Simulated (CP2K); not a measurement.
# PBE/TZV2P-MOLOPT-PBE-GTH (core potential) run of BSiH4O2F (SMILES O[SiH2]B(O)F)

Aim: the energy change on altering one bond length of BSiH4O2F at PBE/TZV2P-MOLOPT-PBE-GTH (core potential), from 2 runs. 

Program for the calculation: CP2K 2026.2.

### 1 The system as given

The species is BSiH4O2F (9 atoms), meant as a singlet with charge 0. SMILES: `O[SiH2]B(O)F`. Geometry: relaxed at PBE0-D4/def2-TZVP. This is one conformer, not always the lowest.

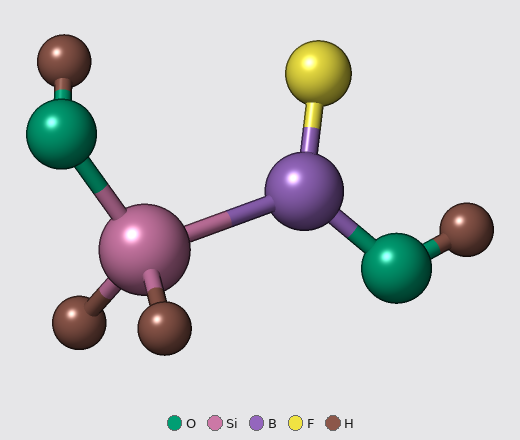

Viewed from a chosen angle; oxygen teal, silicon pink, boron purple, fluorine yellow, hydrogen brown.

### 2 A single-point energy at PBE/TZV2P-MOLOPT-PBE-GTH (core potential)

job.inp

```
&GLOBAL
  PROJECT job
  RUN_TYPE ENERGY
  PRINT_LEVEL MEDIUM
&END GLOBAL

&FORCE_EVAL
  METHOD QS
  &DFT
    BASIS_SET_FILE_NAME BASIS_MOLOPT_UZH
    POTENTIAL_FILE_NAME POTENTIAL_UZH
    CHARGE 0
    MULTIPLICITY 1
    &QS
      METHOD GPW
      EPS_DEFAULT 1.0E-10
    &END QS
    # real-space grids
    &MGRID
      CUTOFF 400
      REL_CUTOFF 50
      NGRIDS 4
    &END MGRID
    # no periodic images
    &POISSON
      PERIODIC NONE
      POISSON_SOLVER MULTIPOLE
    &END POISSON
    # self-consistent field
    &SCF
      SCF_GUESS ATOMIC
      EPS_SCF 1.0E-06
      MAX_SCF 80
      ADDED_MOS 5
      &DIAGONALIZATION
        ALGORITHM STANDARD
      &END DIAGONALIZATION
      &MIXING
        METHOD BROYDEN_MIXING
        ALPHA 0.3
        NBUFFER 8
      &END MIXING
    &END SCF
    &XC
      &XC_FUNCTIONAL PBE
      &END XC_FUNCTIONAL
    &END XC
    &PRINT
      &MOMENTS
        PERIODIC F
        REFERENCE COM
        MAX_MOMENT 1
      &END MOMENTS
      &MO ON
        ENERGIES T
        OCCUPATION_NUMBERS T
        NDIGITS 6
        &EACH
          QS_SCF 0
        &END EACH
        ADD_LAST NUMERIC
      &END MO
      &HIRSHFELD OFF
      &END HIRSHFELD
    &END PRINT
  &END DFT
  # atoms, cell and kinds
  &SUBSYS
    # vacuum box
    &CELL
      ABC [angstrom] 10.8 10 11.4
      PERIODIC NONE
    &END CELL
    &COORD
      O      1.152500     0.650100     1.703000
      Si     0.837600    -0.439800     0.500200
      B     -0.701500     0.194000    -0.670900
      O     -0.968000    -0.381600    -1.859000
      F     -1.488500     1.196900    -0.250400
      H      0.401000     1.098100     2.092900
      H      2.093300    -0.579800    -0.278100
      H      0.493300    -1.781600     1.056300
      H     -1.731300    -0.002600    -2.311100
    &END COORD
    &TOPOLOGY
      &CENTER_COORDINATES
      &END CENTER_COORDINATES
    &END TOPOLOGY
    &KIND O
      BASIS_SET TZV2P-MOLOPT-PBE-GTH-q6
      POTENTIAL GTH-PBE-q6
    &END KIND
    &KIND Si
      BASIS_SET TZV2P-MOLOPT-PBE-GTH-q4
      POTENTIAL GTH-PBE-q4
    &END KIND
    &KIND B
      BASIS_SET TZV2P-MOLOPT-PBE-GTH-q3
      POTENTIAL GTH-PBE-q3
    &END KIND
    &KIND F
      BASIS_SET TZV2P-MOLOPT-PBE-GTH-q7
      POTENTIAL GTH-PBE-q7
    &END KIND
    &KIND H
      BASIS_SET TZV2P-MOLOPT-PBE-GTH-q1
      POTENTIAL GTH-PBE-q1
    &END KIND
  &END SUBSYS
&END FORCE_EVAL
```

Command:

```bash
OMP_NUM_THREADS=1 cp2k.psmp -i job.inp -o job.out
```

The program printed (excerpt; [...] marks lines left out):

```text
CP2K| version string:                                       CP2K version 2026.2
[...]
 GLOBAL| Method name                                                        CP2K
[...]
 GLOBAL| Run type                                                         ENERGY
[...]
 DFT| Spin restricted Kohn-Sham (RKS) calculation                            RKS
 DFT| Multiplicity                                                             1
[...]
 DFT| Charge                                                                   0
[...]
 FUNCTIONAL| PBE:
 QS| Method:                                                                 GPW
[...]
 QS| Density cutoff [a.u.]:                                                200.0
[...]
 QS| Relative density cutoff [a.u.]:                                        25.0
[...]
                             - Atoms:                                          9
[...]
                             - Spherical basis functions:                    201
[...]
 Number of electrons:                                                         30
[...]
     1 NoMix/Diag. 0.30E+00    2.5     1.14361897       -65.1479146437 -6.51E+01
[...]
    25 Broy./Diag. 0.30E+00    2.5     0.00000080       -65.5408903143 -2.61E-07
  *** SCF run converged in    25 steps ***
[...]
  Overlap energy of the core charge distribution:               0.00000180100044
  Self energy of the core charge distribution:               -169.37462685931555
  Core Hamiltonian energy:                                     48.29700494846563
  Hartree energy:                                              70.98098654402320
  Exchange-correlation energy:                                -15.44425674851545
  Total energy:                                               -65.54089031434172
[...]
                     Mulliken Population Analysis
 #  Atom  Element  Kind  Atomic population                           Net charge
       1     O        1          6.403199                             -0.403199
       2     Si       2          3.445266                              0.554734
       3     B        3          2.466333                              0.533667
       4     O        1          6.362499                             -0.362499
       5     F        4          7.318735                             -0.318735
       6     H        5          0.871199                              0.128801
       7     H        5          1.092115                             -0.092115
       8     H        5          1.105413                             -0.105413
       9     H        5          0.935240                              0.064760
 # Total charge                             30.000000                  0.000000
[...]
  Dipole moment [Debye]
    X= -0.1989989E+01 Y=  0.3871198E+00 Z= -0.8041509E+00  Total=      2.1809580
 ENERGY| Total FORCE_EVAL ( QS ) energy [hartree]            -65.540890314341723
[...]
```

It took 70 s on 1 thread of AMD EPYC 7B13 (Zen 3), shared host; peak memory 1.8 GiB.

### 3 The distorted shape at the same level

molecule.xyz

```xyz
9

O      1.922059     0.333196     2.288557
Si     1.607159    -0.756704     1.085757
B     -0.701500     0.194000    -0.670900
O     -0.968000    -0.381600    -1.859000
F     -1.488500     1.196900    -0.250400
H      1.170559     0.781196     2.678457
H      2.862859    -0.896704     0.307457
H      1.262859    -2.098504     1.641857
H     -1.731300    -0.002600    -2.311100
```

calc.inp

```
&GLOBAL
  PROJECT calc
  RUN_TYPE ENERGY
  PRINT_LEVEL MEDIUM
&END

&FORCE_EVAL
  METHOD QS
  &DFT
    BASIS_SET_FILE_NAME BASIS_MOLOPT_UZH
    POTENTIAL_FILE_NAME POTENTIAL_UZH
    CHARGE 0
    MULTIPLICITY 1
    &QS
      METHOD GPW
      EPS_DEFAULT 1.0E-10
    &END
    &MGRID
      CUTOFF 400
      REL_CUTOFF 50
      NGRIDS 4
    &END
    ! no periodic images
    &POISSON
      PERIODIC NONE
      POISSON_SOLVER MULTIPOLE
    &END
    &SCF
      SCF_GUESS ATOMIC
      EPS_SCF 1.0E-06
      MAX_SCF 30
      &OT ON
        MINIMIZER CG
        PRECONDITIONER FULL_ALL
      &END
      &OUTER_SCF
        EPS_SCF 1.0E-06
        MAX_SCF 10
      &END
    &END
    &XC
      &XC_FUNCTIONAL PBE
      &END
    &END
    ! extra output
    &PRINT
      &MOMENTS
        PERIODIC F
        REFERENCE COM
        MAX_MOMENT 1
      &END
      &MO_CUBES
        NLUMO 5
        NHOMO -1
        WRITE_CUBE F
      &END
      &HIRSHFELD OFF
      &END
    &END
  &END
  &SUBSYS
    ! vacuum box
    &CELL
      ABC [angstrom] 11.6 10.3 12
      PERIODIC NONE
    &END
    &TOPOLOGY
      COORD_FILE_NAME molecule.xyz
      COORD_FILE_FORMAT XYZ
      &CENTER_COORDINATES
      &END
    &END
    &KIND O
      BASIS_SET TZV2P-MOLOPT-PBE-GTH-q6
      POTENTIAL GTH-PBE-q6
    &END
    &KIND Si
      BASIS_SET TZV2P-MOLOPT-PBE-GTH-q4
      POTENTIAL GTH-PBE-q4
    &END
    &KIND B
      BASIS_SET TZV2P-MOLOPT-PBE-GTH-q3
      POTENTIAL GTH-PBE-q3
    &END
    &KIND F
      BASIS_SET TZV2P-MOLOPT-PBE-GTH-q7
      POTENTIAL GTH-PBE-q7
    &END
    &KIND H
      BASIS_SET TZV2P-MOLOPT-PBE-GTH-q1
      POTENTIAL GTH-PBE-q1
    &END
  &END
&END
```

Command:

```bash
OMP_NUM_THREADS=1 cp2k.psmp calc.inp > calc.out
```

The program printed (excerpt; [...] marks lines left out):

```text
CP2K| version string:                                       CP2K version 2026.2
[...]
 GLOBAL| Method name                                                        CP2K
[...]
 GLOBAL| Run type                                                         ENERGY
[...]
 DFT| Spin restricted Kohn-Sham (RKS) calculation                            RKS
 DFT| Multiplicity                                                             1
[...]
 DFT| Charge                                                                   0
[...]
 FUNCTIONAL| PBE:
 QS| Method:                                                                 GPW
[...]
 QS| Density cutoff [a.u.]:                                                200.0
[...]
 QS| Relative density cutoff [a.u.]:                                        25.0
[...]
                             - Atoms:                                          9
[...]
                             - Spherical basis functions:                    201
[...]
 Number of electrons:                                                         30
[...]
     1 OT CG       0.15E+00    2.3     0.13648935       -62.4043106660 -6.24E+01
[...]
     3 OT CG       0.97E-01    2.4     0.00000016       -65.4634952636 -2.24E-10
  *** SCF run converged in     3 steps ***
[...]
  Overlap energy of the core charge distribution:               0.00000180022341
  Self energy of the core charge distribution:               -169.37462685931555
  Core Hamiltonian energy:                                     47.99160707609314
  Hartree energy:                                              71.22833360552293
  Exchange-correlation energy:                                -15.30881088616281
  Total energy:                                               -65.46349526363889
[...]
  Dipole moment [Debye]
    X= -0.1539161E+01 Y=  0.2845998E+00 Z= -0.3053569E+00  Total=      1.5947592
[...]
 WARNING : did not converge in ot_eigensolver
 number of iterations          299  exceeded maximum
 current gradient / target gradient   6.1771234505948855E-004  /    1.0000000000000001E-005
[...]
 HOMO - LUMO gap [eV] :    3.368659
 ENERGY| Total FORCE_EVAL ( QS ) energy [hartree]            -65.463495263638890
[...]
```

It took 2.1 min on 1 thread of AMD EPYC 7B13 (Zen 3), shared host; peak memory 1.1 GiB.

### 4 What came out

At PBE/TZV2P-MOLOPT-PBE-GTH (core potential):

| quantity | value |
| --- | --- |
| first shape: total energy | -65.54089 Eh |
| first shape: dipole moment | 2.18 D |
| first shape: HOMO energy | -6.82 eV |
| first shape: LUMO energy | -1.50 eV |
| first shape: HOMO–LUMO gap | 5.32 eV |
| distorted shape: total energy | -65.46350 Eh |
| distorted shape: dipole moment | 1.59 D |
| distorted shape: HOMO energy | -5.63 eV |
| distorted shape: LUMO energy | -2.26 eV |
| distorted shape: HOMO–LUMO gap | 3.37 eV |
| energy change with the Si2–B3 bond stretched from 2.035 to 3.053 Å | 2.106 eV |

In words: With the Si2–B3 bond stretched from 2.035 to 3.053 Å the energy rises by 2.11 eV (203 kJ/mol). The first shape isn't relaxed at this level, so the change isn't measured from a minimum.
